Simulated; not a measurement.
# GaB3Sb4: what a guessed cell relaxes into

Where does this trial cell of GaB3Sb4 go when cell and atoms are let free?

Computed with an electronic-structure code (DFT PBE, scalar-relativistic, plane waves, PAW, unless a step's input says otherwise).

### 1 Starting point

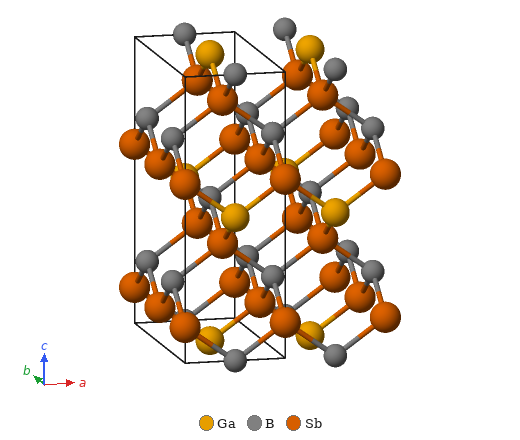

Start, viewed slightly off an axis; gallium amber, boron grey, antimony orange. 2×1×1 cells are drawn. Atoms on the faces are drawn again on the opposite ones. The cell drawn here is the conventional one.

Structure file:

```cif
data_structure
_symmetry_space_group_name_H-M 'Amm2'
_symmetry_Int_Tables_number 38
_cell_length_a 3.8554
_cell_length_b 7.7107
_cell_length_c 10.9046
_cell_angle_alpha 90.000
_cell_angle_beta 90.000
_cell_angle_gamma 90.000
_cell_volume 324.17
loop_
_atom_site_label
_atom_site_type_symbol
_atom_site_symmetry_multiplicity
_atom_site_Wyckoff_symbol
_atom_site_fract_x
_atom_site_fract_y
_atom_site_fract_z
_atom_site_occupancy
Ga1 Ga 2 b 0.50000 0.50000 0.00000 1
B1 B 4 d 0.00000 0.25000 0.25000 1
B2 B 2 b 0.50000 0.00000 0.00000 1
Sb1 Sb 4 e 0.50000 0.75000 0.87500 1
Sb2 Sb 2 a 0.00000 0.50000 0.62500 1
Sb3 Sb 2 a 0.00000 0.50000 0.12500 1
```

The start is an ordering of an alloy on its end members' structure types: elements ordered on the sites of the GaSb type, B/Ga on Ga (Amm2, No. 38).

### 2 A first look at the guess

input.yaml reads:

```yaml
crystal:
  lattice:
    - [3.85537362, 0.0, 0.0]
    - [0.0, 3.85537362, 5.45232166]
    - [0.0, -3.85537362, 5.45232166]
  atoms:
    - { symbol: Ga, position: [0.5, 0.5, 0.5] }
    - { symbol: B, position: [0.0, 0.5, 0.0] }
    - { symbol: B, position: [0.5, 0.0, 0.0] }
    - { symbol: B, position: [0.0, 0.0, 0.5] }
    - { symbol: Sb, position: [0.5, 0.625, 0.125] }
    - { symbol: Sb, position: [0.0, 0.125, 0.125] }
    - { symbol: Sb, position: [0.0, 0.625, 0.625] }
    - { symbol: Sb, position: [0.5, 0.125, 0.625] }
basis:
  ecutwfc: 420
kpoints:
  mp_grid: { grid: [4, 4, 4] }
hamiltonian:
  xc: pbe
scf:
  occupations: { method: gaussian, width: 0.1 }
  lower_state_search: "off"
output:
  forces: true
  stress: true
  eigenvalues: true
```

The run is started by

```console
$ dft run input.yaml --threads 1 --pin off --max-ram 2560MiB --backend cpu --events-out ev --progress --plain --runs-dir out
```

Output (excerpt; [...] marks lines left out):

```text
Warning: RAYON_NUM_THREADS=1 ignored (pool sized by the plan → 1); use --threads N
[...]
Pseudopotentials: kind: paw
Pseudopotential: Ga, paw, valence charge 13, recommended cutoff 420 eV (normal), Ga.paw
Pseudopotential: B, paw, valence charge 3, recommended cutoff 420 eV (normal), B.paw
Pseudopotential: Sb, paw, valence charge 15, recommended cutoff 420 eV (normal), Sb.paw
Functional definition: PBE
[...]
Crystal: 8 atoms, lattice volume = 162.086 Å³
Basis set: ecut = 420 eV, 3203 PW (Γ), exchange–correlation on 54×90×90 points (8 copies of the dense FFT grid, shifted against one another)
Bands: 50, of which v1, the nominal top of the filled ones, is band 41 counted from 1 (40 counted from 0)
Symmetry: 4 space group operations
[...]
Entropy (-TS):   -0.000027 eV (-0.003 meV/atom)
Fermi energy:    10.216759 eV
[...]
--- Forces (eV/Å), atoms counted from 1 ---
  atom   1  Ga     0.00000000     0.00000000     0.13214516
  atom   2  B      0.00000000     0.11158636     0.00485774
  atom   3  B      0.00000000     0.00000000    -0.08146621
  atom   4  B      0.00000000    -0.11158636     0.00485774
  atom   5  Sb     0.00000000     2.97826232    -2.10338621
  atom   6  Sb     0.00000000     0.00000000    -0.01366003
  atom   7  Sb     0.00000000     0.00000000     4.16004057
  atom   8  Sb     0.00000000    -2.97826232    -2.10338621
[...]
--- Stress (GPa, compression-positive) ---
        5.873436       0.000000       0.000000
        0.000000       4.889827       0.000000
        0.000000       0.000000       4.602777
  P = ⅓ Tr σ = 5.1220 GPa (51.220 kbar)
--- Band table (eV; the first three rows and the last of 21) ---
[...]
```

Run time: 17 s. Hardware: 1 thread of Arm Neoverse V1, shared host; peak memory 0.42 GiB.

The probe gives pressure 5.1 GPa, largest force 4.16 eV/Å, gap on this mesh 0.41 eV. A cheap, loose relaxation comes first.

(Part 1 of 3 ends here.)
